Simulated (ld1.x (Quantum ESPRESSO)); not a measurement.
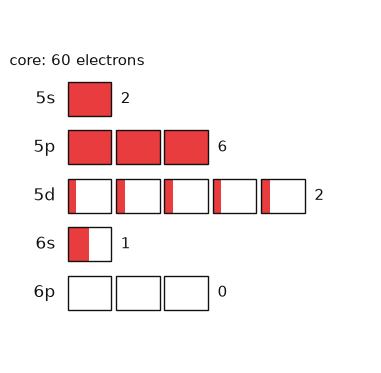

Fig. 1: The valence shells of the reference configuration: a box for each of the 2l + 1 orbitals, shaded by the share of the shell that is filled, with the electron count at the right.

## Pseudopotential generation: Hf (part 1 of 2)

- system: hafnium (Hf, Z = 72), core [Kr] 4d10 4f14, reference valence 5s2 5p6 5d2 6s1 6p0 (an ion of charge +1), valence charge 12.
- method: PAW potential, PBEsol, scalar-relativistic, made with ld1.x (Quantum ESPRESSO) 7.5

The input:
```
 &input
   title='Hf', zed=72., rel=1, dft='PBESOL', iswitch=3,
   config='[Xe] 4f14 5d2 5f-2 6s1 6p0',
   nld=4, rlderiv=2.75, eminld=-7.0, emaxld=5.0, deld=0.02
 /
 &inputp
   pseudotype=3, lpaw=.true., tm=.true., lloc=-1, rcloc=1.60,
   nlcc=.true., new_core_ps=.true.,
   which_augfun='BESSEL', rmatch_augfun=1.05,
   file_pseudopw='Hf.UPF', file_wfcaegen='ae.wfc', file_wfcncgen='nc.wfc', file_beta='beta', file_chi='chi', file_wfcusgen='us.wfc'
 /
7
5S  1  0   2.00   0.00  1.45  1.55  0.0
6S  2  0   1.00   0.00  1.45  1.55  0.0
5P  2  1   6.00   0.00  1.95  2.55  0.0
6P  3  1   0.00   0.00  1.95  2.55  0.0
5D  3  2   2.00   0.00  1.85  2.40  0.0
5D  3  2   0.00   0.35  1.85  2.40  0.0
5F  4  3  -2.00   0.30  1.80  2.05  0.0
 &test
   configts(1)='5s2 5p6 5d2 6s1 6p0'
 /
```

Input of the test run:
```
 &input
   title='Hf', zed=72., rel=1, dft='PBESOL', iswitch=2,
   config='[Xe] 4f14 5d2 5f-2 6s1 6p0'
 /
 &test
   file_pseudo='Hf.UPF', nconf=8,
   configts(1)='5s2 5p6 5d2 6s1 6p0',
   configts(2)='5s2 5p6 5d2 6s2 6p0',
   configts(3)='5s2 5p6 5d2 6s0 6p0',
   configts(4)='5s2 5p6 5d1 6s0 6p0',
   configts(5)='5s2 5p6 5d1 6s2 6p1',
   configts(6)='5s2 5p6 5d2 6s1 6p1',
   configts(7)='5s2 5p6 5d2 6s0 6p2',
   configts(8)='5s2 5p6 5d2 6s1.5 6p0'
 /
```

Launched with:
```bash
ld1.x < Hf.in > Hf.out
```

The program's output:
```
     Program LD1 v.7.5

     !!!!!!!!!!!!!!!!!!! WARNING !!!!!!!!!!!!!!!!!!!!!!!
     Message from routine ld1_readin:
     US requires at least two energies per channel 5F
     !!!!!!!!!!!!!!!!!!!!!!!!!!!!!!!!!!!!!!!!!!!!!!!!!!!
     --------------------------- All-electron run ----------------------------

     Hf
     scalar relativistic calculation

     atomic number is 72.00
     dft =PBESOL   lsd =0 sic =0 latt =0  beta=0.20 tr2=1.0E-14
     Exchange-correlation= PBESOL
                           (   1   4  10   8   0   0   0)
     mesh =1271 r(mesh) =  99.31870 a.u. xmin = -7.00 dx = 0.01250
     1 Ry =  13.60569312 eV, c = 137.03599908

     n l     nl                  e(Ry)          e(Ha)          e(eV)
     1 0     1S 1( 2.00)     -4797.3086     -2398.6543    -65270.7090
     2 0     2S 1( 2.00)      -820.8738      -410.4369    -11168.5566
     2 1     2P 1( 6.00)      -720.8869      -360.4434     -9808.1657
     3 0     3S 1( 2.00)      -187.4160       -93.7080     -2549.9244
     3 1     3P 1( 6.00)      -157.5514       -78.7757     -2143.5960
     4 0     4S 1( 2.00)       -38.1431       -19.0715      -518.9629
     4 1     4P 1( 6.00)       -28.3454       -14.1727      -385.6585
     3 2     3D 1(10.00)      -122.2019       -61.1009     -1662.6410
     5 0     5S 1( 2.00)        -5.4384        -2.7192       -73.9936
     5 1     5P 1( 6.00)        -3.1275        -1.5638       -42.5524
     4 2     4D 1(10.00)       -15.6896        -7.8448      -213.4681
     4 3     4F 1(14.00)        -1.7503        -0.8751       -23.8135
     5 2     5D 1( 2.00)        -0.6798        -0.3399        -9.2486
     6 0     6S 1( 1.00)        -0.8090        -0.4045       -11.0068
     6 1     6P 1( 0.00)        -0.4654        -0.2327        -6.3326

     final scf error:  5.8E-15 reached in  31 iterations

     Etot =  -30146.738930 Ry,  -15073.369465 Ha, -410167.278537 eV

     Ekin =   33033.360305 Ry,   16516.680152 Ha,  449441.763127 eV
     Encl =  -74349.679366 Ry,  -37174.839683 Ha,-1011578.921251 eV
     Eh   =   11775.283381 Ry,    5887.641690 Ha,  160210.892116 eV
     Exc  =    -605.703249 Ry,    -302.851624 Ha,   -8241.012529 eV

     normalization and overlap integrals

     s(1S/1S) =  1.000000  <r> =   0.0190  <r2> =    0.0005  r(max) =   0.0120
     s(2S/2S) =  1.000000  <r> =   0.0804  <r2> =    0.0076  r(max) =   0.0679
     s(2P/2P) =  1.000000  <r> =   0.0717  <r2> =    0.0063  r(max) =   0.0556
     s(3S/3S) =  1.000000  <r> =   0.2087  <r2> =    0.0498  r(max) =   0.1917
     s(3P/3P) =  1.000000  <r> =   0.2086  <r2> =    0.0504  r(max) =   0.1893
     s(4S/4S) =  1.000000  <r> =   0.4683  <r2> =    0.2477  r(max) =   0.4375
     s(4P/4P) =  1.000000  <r> =   0.4978  <r2> =    0.2820  r(max) =   0.4599
     s(3D/3D) =  1.000000  <r> =   0.1890  <r2> =    0.0419  r(max) =   0.1550
     s(5S/5S) =  1.000000  <r> =   1.1349  <r2> =    1.4498  r(max) =   1.0109
     s(5P/5P) =  1.000000  <r> =   1.3415  <r2> =    2.0471  r(max) =   1.1599
     s(4D/4D) =  1.000000  <r> =   0.5353  <r2> =    0.3325  r(max) =   0.4716
     s(4F/4F) =  1.000000  <r> =   0.6772  <r2> =    0.5948  r(max) =   0.4542
     s(5D/5D) =  1.000000  <r> =   2.2699  <r2> =    6.2071  r(max) =   1.6667
     s(6S/6S) =  1.000000  <r> =   3.1874  <r2> =   11.4468  r(max) =   2.7825
     s(6P/6P) =  1.000000  <r> =   4.1829  <r2> =   19.7950  r(max) =   3.6177

     ------------------------ End of All-electron run ------------------------

     --------------------- Generating PAW atomic setup --------------------

      Generating local potential from pseudized AE potential:
      Matching radius rcloc =   1.6000

      Local pseudo, rcloc= 1.605 Estimated cut-off energy=     9.49 Ry

      Computing core charge for nlcc:

       r > 0.90 : true rho core
      Core charge pseudized with two Bessel functions
      Integrated core pseudo-charge :  27.42
      Wfc-us  5S rcutus= 1.566  Estimated cut-off energy=    21.56 Ry
      Wfc-us  6S rcutus= 1.566  Estimated cut-off energy=    40.59 Ry
      Wfc-us  5P rcutus= 2.581  Estimated cut-off energy=    13.25 Ry
      Wfc-us  6P rcutus= 2.581  Estimated cut-off energy=    24.97 Ry
      Wfc-us  5D rcutus= 2.395  Estimated cut-off energy=    19.97 Ry
      Wfc-us  5D rcutus= 2.395  Estimated cut-off energy=    27.21 Ry
      Wfc-us  5F rcutus= 2.061  Estimated cut-off energy=    33.40 Ry

     Required augmentation: BESSEL   radius:    1.050000
     Suggested rho cutoff for augmentation: 136.89 Ry

     Estimated PAW energy = -685.960808 Ryd

     The PAW screened D coefficients
    11.81645     4.03956     0.00000     0.00000     0.00000     0.00000
     0.00000
     4.03956     1.39781     0.00000     0.00000     0.00000     0.00000
     0.00000
     0.00000     0.00000    -1.31004     1.74703     0.00000     0.00000
     0.00000
     0.00000     0.00000     1.74703     2.12039     0.00000     0.00000
     0.00000
     0.00000     0.00000     0.00000     0.00000     0.02943     0.07754
     0.00000
     0.00000     0.00000     0.00000     0.00000     0.07754     0.10112
     0.00000
     0.00000     0.00000     0.00000     0.00000     0.00000     0.00000
     0.12915

     The PAW descreened D coefficients (US)
    -0.22021    -0.24222     0.00000     0.00000     0.00000     0.00000
     0.00000
    -0.24222    -0.15592     0.00000     0.00000     0.00000     0.00000
     0.00000
     0.00000     0.00000     8.68062    -2.98528     0.00000     0.00000
     0.00000
     0.00000     0.00000    -2.98528    -6.77259     0.00000     0.00000
     0.00000
     0.00000     0.00000     0.00000     0.00000     1.84112     1.48149
     0.00000
     0.00000     0.00000     0.00000     0.00000     1.48149     1.18426
     0.00000
     0.00000     0.00000     0.00000     0.00000     0.00000     0.00000
     1.05340

     ------------------- End of pseudopotential generation -------------------

     --------------------------- All-electron run ----------------------------

     Hf
     scalar relativistic calculation

     atomic number is 72.00
     dft = SLA  PW   PSX  PSC   lsd =0 sic =0 latt =0  beta=0.20 tr2=1.0E-14
     Exchange-correlation=  SLA  PW   PSX  PSC
                           (   1   4  10   8   0   0   0)
     mesh =1271 r(mesh) =  99.31870 a.u. xmin = -7.00 dx = 0.01250
     1 Ry =  13.60569312 eV, c = 137.03599908

     n l     nl                  e(Ry)          e(Ha)          e(eV)
     1 0     1S 1( 2.00)     -4797.3086     -2398.6543    -65270.7090
     2 0     2S 1( 2.00)      -820.8738      -410.4369    -11168.5566
     2 1     2P 1( 6.00)      -720.8869      -360.4434     -9808.1657
     3 0     3S 1( 2.00)      -187.4160       -93.7080     -2549.9244
     3 1     3P 1( 6.00)      -157.5514       -78.7757     -2143.5960
     4 0     4S 1( 2.00)       -38.1431       -19.0715      -518.9629
     4 1     4P 1( 6.00)       -28.3454       -14.1727      -385.6585
     3 2     3D 1(10.00)      -122.2019       -61.1009     -1662.6410
     5 0     5S 1( 2.00)        -5.4384        -2.7192       -73.9936
     5 1     5P 1( 6.00)        -3.1275        -1.5638       -42.5524
     4 2     4D 1(10.00)       -15.6896        -7.8448      -213.4681
     4 3     4F 1(14.00)        -1.7503        -0.8751       -23.8135
     5 2     5D 1( 2.00)        -0.6798        -0.3399        -9.2486
     6 0     6S 1( 1.00)        -0.8090        -0.4045       -11.0068
     6 1     6P 1( 0.00)        -0.4654        -0.2327        -6.3326

     final scf error:  5.8E-15 reached in  31 iterations

     Etot =  -30146.738930 Ry,  -15073.369465 Ha, -410167.278537 eV

     Ekin =   33033.360305 Ry,   16516.680152 Ha,  449441.763127 eV
     Encl =  -74349.679366 Ry,  -37174.839683 Ha,-1011578.921251 eV
     Eh   =   11775.283381 Ry,    5887.641690 Ha,  160210.892116 eV
     Exc  =    -605.703249 Ry,    -302.851624 Ha,   -8241.012529 eV

     normalization and overlap integrals

     s(1S/1S) =  1.000000  <r> =   0.0190  <r2> =    0.0005  r(max) =   0.0120
     s(2S/2S) =  1.000000  <r> =   0.0804  <r2> =    0.0076  r(max) =   0.0679
     s(2P/2P) =  1.000000  <r> =   0.0717  <r2> =    0.0063  r(max) =   0.0556
     s(3S/3S) =  1.000000  <r> =   0.2087  <r2> =    0.0498  r(max) =   0.1917
     s(3P/3P) =  1.000000  <r> =   0.2086  <r2> =    0.0504  r(max) =   0.1893
     s(4S/4S) =  1.000000  <r> =   0.4683  <r2> =    0.2477  r(max) =   0.4375
     s(4P/4P) =  1.000000  <r> =   0.4978  <r2> =    0.2820  r(max) =   0.4599
     s(3D/3D) =  1.000000  <r> =   0.1890  <r2> =    0.0419  r(max) =   0.1550
     s(5S/5S) =  1.000000  <r> =   1.1349  <r2> =    1.4498  r(max) =   1.0109
     s(5P/5P) =  1.000000  <r> =   1.3415  <r2> =    2.0471  r(max) =   1.1599
     s(4D/4D) =  1.000000  <r> =   0.5353  <r2> =    0.3325  r(max) =   0.4716
     s(4F/4F) =  1.000000  <r> =   0.6772  <r2> =    0.5948  r(max) =   0.4542
     s(5D/5D) =  1.000000  <r> =   2.2699  <r2> =    6.2071  r(max) =   1.6667
     s(6S/6S) =  1.000000  <r> =   3.1874  <r2> =   11.4468  r(max) =   2.7825
     s(6P/6P) =  1.000000  <r> =   4.1829  <r2> =   19.7950  r(max) =   3.6177

     ------------------------ End of All-electron run ------------------------

     Computing logarithmic derivative in   2.76517
     Computing logarithmic derivative in   2.76517
     Computing the partial wave expansion
     R is outside the sphere for l=    0 j= 0.00
     R is outside the sphere for l=    0 j= 0.00
     R is outside the sphere for l=    1 j= 0.00
     R is outside the sphere for l=    1 j= 0.00
     R is outside the sphere for l=    2 j= 0.00
     R is outside the sphere for l=    2 j= 0.00
     R is outside the sphere for l=    3 j= 0.00

     ---------------------- Testing the pseudopotential ----------------------

     Hf
     scalar relativistic calculation

     atomic number is 72.00   valence charge is 12.00
     dft = SLA  PW   PSX  PSC   lsd =0 sic =0 latt =0  beta=0.20 tr2=1.0E-14
     mesh =1271 r(mesh) =  99.31870 xmin = -7.00 dx = 0.01250

     n l     nl             e AE (Ry)        e PS (Ry)    De AE-PS (Ry)
     1 0     5S   1( 2.00)       -5.43843       -5.43839       -0.00003
     2 1     5P   1( 6.00)       -3.12754       -3.12751       -0.00003
     3 2     5D   1( 2.00)       -0.67976       -0.67975       -0.00001
     2 0     6S   1( 1.00)       -0.80898       -0.80897       -0.00001
     3 1     6P   1( 0.00)       -0.46543       -0.46543       -0.00000

     eps = 4.6E-16  iter =  9

     Etot =  -30146.738930 Ry,  -15073.369465 Ha, -410167.278537 eV
     Etotps =  -685.960797 Ry,    -342.980399 Ha,   -9332.972102 eV

     Ekin =     199.504189 Ry,      99.752094 Ha,    2714.392766 eV
     Encl =    -349.065311 Ry,    -174.532655 Ha,   -4749.275499 eV
     Ehrt =      69.303675 Ry,      34.651838 Ha,     942.924536 eV
     Ecxc =    -605.703350 Ry,    -302.851675 Ha,   -8241.013905 eV
     (Ecc =     -91.651369 Ry,     -45.825684 Ha,   -1246.980399 eV)

     ---------------------- End of pseudopotential test ----------------------
```

Output of the test run (extracts):
```
     ---------------------- Testing the pseudopotential ----------------------

     Hf
     scalar relativistic calculation

     atomic number is 72.00   valence charge is 12.00
     dft =SLA  PW   PSX  PSC   lsd =0 sic =0 latt =0  beta=0.20 tr2=1.0E-14
     mesh =1271 r(mesh) =  99.31870 xmin = -7.00 dx = 0.01250

     n l     nl             e AE (Ry)        e PS (Ry)    De AE-PS (Ry)
     1 0     5S   1( 2.00)       -5.43843       -5.43839       -0.00003
     2 1     5P   1( 6.00)       -3.12754       -3.12751       -0.00003
     3 2     5D   1( 2.00)       -0.67976       -0.67975       -0.00001
     2 0     6S   1( 1.00)       -0.80898       -0.80897       -0.00001
     3 1     6P   1( 0.00)       -0.46543       -0.46543       -0.00000

     eps = 3.6E-15  iter =  7

     Etot =  -30146.738930 Ry,  -15073.369465 Ha, -410167.278537 eV
     Etotps =  -685.960796 Ry,    -342.980398 Ha,   -9332.972081 eV

     Ekin =     199.504192 Ry,      99.752096 Ha,    2714.392817 eV
     Encl =    -349.065313 Ry,    -174.532656 Ha,   -4749.275524 eV
     Ehrt =      69.303675 Ry,      34.651837 Ha,     942.924533 eV
     Ecxc =    -605.703350 Ry,    -302.851675 Ha,   -8241.013906 eV
     (Ecc =     -91.651369 Ry,     -45.825684 Ha,   -1246.980399 eV)

     ---------------------- End of pseudopotential test ----------------------

     ---------------------- Testing the pseudopotential ----------------------

     Hf
     scalar relativistic calculation

     atomic number is 72.00   valence charge is 12.00
     dft =SLA  PW   PSX  PSC   lsd =0 sic =0 latt =0  beta=0.20 tr2=1.0E-14
     mesh =1271 r(mesh) =  99.31870 xmin = -7.00 dx = 0.01250

     n l     nl             e AE (Ry)        e PS (Ry)    De AE-PS (Ry)
     1 0     5S   1( 2.00)       -4.92741       -4.92650       -0.00091
     2 1     5P   1( 6.00)       -2.61577       -2.61541       -0.00036
     3 2     5D   1( 2.00)       -0.19948       -0.19931       -0.00017
     2 0     6S   1( 2.00)       -0.37710       -0.37704       -0.00006
     3 1     6P   1( 0.00)       -0.10069       -0.10079        0.00010

     eps = 7.2E-15  iter = 18

     Etot =  -30147.327533 Ry,  -15073.663767 Ha, -410175.286894 eV
     Etotps =  -686.549557 Ry,    -343.274779 Ha,   -9340.982588 eV
     dEtot_ae =      -0.588603 Ry
     dEtot_ps =      -0.588761 Ry,   Delta E=       0.000158 Ry

     Ekin =     200.351553 Ry,     100.175777 Ha,    2725.921751 eV
     Encl =    -355.966305 Ry,    -177.983152 Ha,   -4843.168306 eV
     Ehrt =      75.107699 Ry,      37.553849 Ha,    1021.892303 eV
     Ecxc =    -606.042505 Ry,    -303.021252 Ha,   -8245.628336 eV
     (Ecc =     -91.651369 Ry,     -45.825684 Ha,   -1246.980399 eV)

     ---------------------- End of pseudopotential test ----------------------
```

(Continued in part 2.) Outcome of the run: generated, but the overlap operator is not positive, so unusable.

Time and hardware: the run behind this needed 2.2 s on one thread (processor not recorded).
